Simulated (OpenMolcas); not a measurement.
**SiHClF$_{2}$: excited-state calculation (part 1 of 2)**

SiHClF$_{2}$, SMILES F[SiH](F)Cl, computed with CASSCF/ANO-R2, sfX2C (OpenMolcas 26.06).

The geometry comes from this level: PBE0-D4/def2-TZVP.

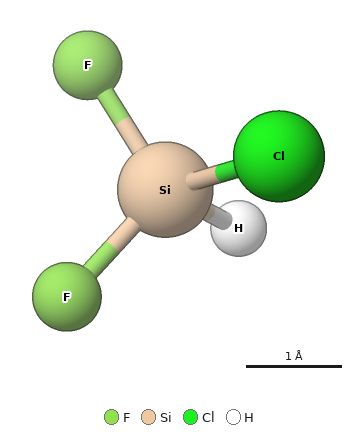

*The structure (ball-and-stick view, seen at a tilt).*

Bond lengths as drawn: Cl–Si 2.02 Å, F–Si 1.58 Å and H–Si 1.46 Å.

### Input
```
&GATEWAY
Coord=coord.xyz
Basis=ANO-R2
Group=NoSym
RICD
&SEWARD
&RASSCF
FileOrb=$CurrDir/step1.ScfOrb
Spin=1
Nactel=4 0 0
Inactive=23
Ras2=4
CIRoot=2 2 1
OrbListing=Nothing
OrbAppear=Compact
```

### File coord.xyz
```
5

F     -0.339600    -0.621400     1.420100
Si     0.095900    -0.000200     0.037800
F     -0.033500     1.566800     0.156500
Cl    -1.157500    -0.656000    -1.401500
H      1.484600    -0.363000    -0.254200
```

Command:
```bash
export MOLCAS_MEM=1860
pymolcas step2.inp > step2.log
```

### Output
```
--- Start Module: gateway ---

                                              &GATEWAY

                       available to each process: 1.9 GB of memory, 1 thread

++    Symmetry information:
      ---------------------

                    Character Table for C1

                             E
                    a        1  x, y, xy, Rz, z, xz, Ry, yz, Rx, I
--

++    Basis set information:
      ----------------------

      Basis set label: F.ANO-R...4S4P2D1F.

      Electronic valence basis set:
      ------------------
      Associated Effective Charge   9.000000 au
      Associated Actual Charge      9.000000 au
      Nuclear Model: Finite nucleus - Gaussian distribution
        Gaussian exponent, Xi/bohr**(-2):  5.35469E+08

      Shell  nPrim  nBasis  Cartesian Spherical Contaminant
         s      13       4        X
         p       8       4        X
         d       4       2                 X
         f       3       1                 X

      Basis set label: SI.ANO-R...5S4P3D1F.

      Electronic valence basis set:
      ------------------
      Associated Effective Charge  14.000000 au
      Associated Actual Charge     14.000000 au
      Nuclear Model: Finite nucleus - Gaussian distribution
        Gaussian exponent, Xi/bohr**(-2):  4.34677E+08

      Shell  nPrim  nBasis  Cartesian Spherical Contaminant
         s      16       5        X
         p      11       4        X
         d       7       3                 X
         f       5       1                 X

      Basis set label: F.ANO-R...4S4P2D1F.

      Electronic valence basis set:
      ------------------
      Associated Effective Charge   9.000000 au
      Associated Actual Charge      9.000000 au
      Nuclear Model: Finite nucleus - Gaussian distribution
        Gaussian exponent, Xi/bohr**(-2):  5.35469E+08

      Shell  nPrim  nBasis  Cartesian Spherical Contaminant
         s      13       4        X
         p       8       4        X
         d       4       2                 X
         f       3       1                 X

      Basis set label: CL.ANO-R...5S4P3D1F.

      Electronic valence basis set:
      ------------------
      Associated Effective Charge  17.000000 au
      Associated Actual Charge     17.000000 au
      Nuclear Model: Finite nucleus - Gaussian distribution
        Gaussian exponent, Xi/bohr**(-2):  3.84638E+08

      Shell  nPrim  nBasis  Cartesian Spherical Contaminant
         s      17       5        X
         p      11       4        X
         d       7       3                 X
         f       5       1                 X

      Basis set label: H.ANO-R...3S2P1D.

      Electronic valence basis set:
      ------------------
      Associated Effective Charge   1.000000 au
      Associated Actual Charge      1.000000 au
      Nuclear Model: Finite nucleus - Gaussian distribution
        Gaussian exponent, Xi/bohr**(-2):  2.12482E+09

      Shell  nPrim  nBasis  Cartesian Spherical Contaminant
         s       7       3        X
         p       4       2        X
         d       2       1                 X
--

++    Molecular structure info:
      -------------------------

                    ************************************************
                    **** Cartesian Coordinates / bohr, angstrom ****
                    ************************************************

     Center  Label                x              y              z                     x              y              z
        1      F1              -0.641751      -1.174276       2.683600             -0.339600      -0.621400       1.420100
        2      SI2              0.181225      -0.000378       0.071432              0.095900      -0.000200       0.037800
        3      F3              -0.063306       2.960823       0.295742             -0.033500       1.566800       0.156500
        4      CL4             -2.187358      -1.239660      -2.648451             -1.157500      -0.656000      -1.401500
        5      H5               2.805487      -0.685971      -0.480368              1.484600      -0.363000      -0.254200

                    ***************************************
                    *    InterNuclear Distances / bohr    *
                    ***************************************

               1 F1            2 SI2           3 F3            4 CL4           5 H5
    1 F1       0.000000
    2 SI2      2.979723        0.000000
    3 F3       4.809938        2.979735        0.000000
    4 CL4      5.551932        3.813629        5.551930        0.000000
    5 H5       4.704529        2.767901        4.704405        5.471349        0.000000

                    *******************************************
                    *    InterNuclear Distances / angstrom    *
                    *******************************************

               1 F1            2 SI2           3 F3            4 CL4           5 H5
    1 F1       0.000000
    2 SI2      1.576802        0.000000
    3 F3       2.545310        1.576808        0.000000
    4 CL4      2.937956        2.018086        2.937955        0.000000
    5 H5       2.489529        1.464710        2.489464        2.895313        0.000000

                    **************************************
                    *    Valence Bond Angles / degree    *
                    **************************************
                          Atom centers                 Phi
                      1 F1       2 SI2      3 F3       107.63
                      1 F1       2 SI2      5 H5       109.82
                      3 F3       2 SI2      5 H5       109.81
--

            Nuclear Potential Energy            230.92651608 au

--- Stop Module: gateway /rc=_RC_ALL_IS_WELL_ ---
--- Module gateway spent 3 seconds ---

--- Start Module: seward ---

                                              &SEWARD

                       available to each process: 1.9 GB of memory, 1 thread

               SEWARD will generate:
                  Multipole Moment integrals up to order  2
                  Kinetic Energy integrals
                  Nuclear Attraction integrals (finite nuclei - Gaussian type)
                  One-Electron Hamiltonian integrals
                  Velocity integrals
                  Relativistic X2C integrals
                  Orbital angular momentum around ( -0.8042  -0.0992  -0.3384 )
                  Velocity quadrupole around ( -0.8042  -0.0992  -0.3384 )
                  Atomic mean-field integrals
                  RI decomposed two-electron repulsion integrals stored Cholesky style
                   - acCD auxiliary basis
                   - CD Threshold:   1.00E-04

                   Integrals are discarded if absolute value <: 1.00E-14
                   Integral cutoff threshold is set to       <: 1.00E-16

            Nuclear Potential Energy            230.92651608 au

      Basis set specifications :
      Symmetry species         a
      Basis functions          158

--- Stop Module: seward /rc=_RC_ALL_IS_WELL_ ---
--- Module seward spent 14 seconds ---

--- Start Module: rasscf ---

                                              &RASSCF

                       available to each process: 1.9 GB of memory, 1 thread

      Header of the ONEINT file:
      --------------------------

      OrdInt status: non-squared

      Cartesian coordinates in angstrom:
      -----------------------------------------------------
      No.  Label        X            Y            Z
      -----------------------------------------------------
       1   F1        -0.33960000  -0.62140000   1.42010000
       2   SI2        0.09590000  -0.00020000   0.03780000
       3   F3        -0.03350000   1.56680000   0.15650000
       4   CL4       -1.15750000  -0.65600000  -1.40150000
       5   H5         1.48460000  -0.36300000  -0.25420000
      -----------------------------------------------------
      Nuclear repulsion energy =  230.92651608

++    Wave function specifications:
      -----------------------------

      Number of closed shell electrons          46
      Number of electrons in active shells       4
      Max number of holes in RAS1 space          0
      Max nr of electrons in RAS3 space          0
      Number of inactive orbitals               23
      Number of active orbitals                  4
      Number of secondary orbitals             131
      Spin quantum number                      0.0
      State symmetry                             1
--

++    Orbital specifications:
      -----------------------

      Symmetry species                           1
                                                 a
      Frozen orbitals                            0
      Inactive orbitals                         23
      Active orbitals                            4
      RAS1 orbitals                              0
      RAS2 orbitals                              4
      RAS3 orbitals                              0
      Secondary orbitals                       131
      Deleted orbitals                           0
      Number of basis functions                158
--

++    CI expansion specifications:
      ----------------------------

      Number of CSFs                            20
      Number of spin combinations               21
      Number of determinants                    36
      Number of root(s) required                 2
      Root chosen for geometry opt.              2
      CI roots used                              1     2
      weights                                0.500 0.500
      highest root included in the CI            2
      max. size of the explicit Hamiltonian     20
--

++    Optimization specifications:
      ----------------------------

      RASSCF algorithm: LK RI/DF
      Maximum number of macro iterations       200
      Maximum number of SX iterations          100
      Threshold for RASSCF energy            1.000E-08
      Threshold for max MO rotation          1.000E-01
      Threshold for max BLB element          1.000E-04
      Level shift parameter                  5.000E-01
      Make Quasi-Newton update
--

      The MO-coefficients are taken from the file:
      step1.ScfOrb
      Title: SCF orbitals

      Total molecular charge    0.00

      ************************************************************************************************************************
      *                                            Wave function control section                                             *
      ************************************************************************************************************************

                                         RASSCF iterations: Energy and convergence statistics
                                         ----------------------------------------------------
```

The OpenMolcas run behind this (5 atoms in its input) took 95 s of wall time on one thread of AMD EPYC 7R43 (Zen 3). The host was shared with other jobs.
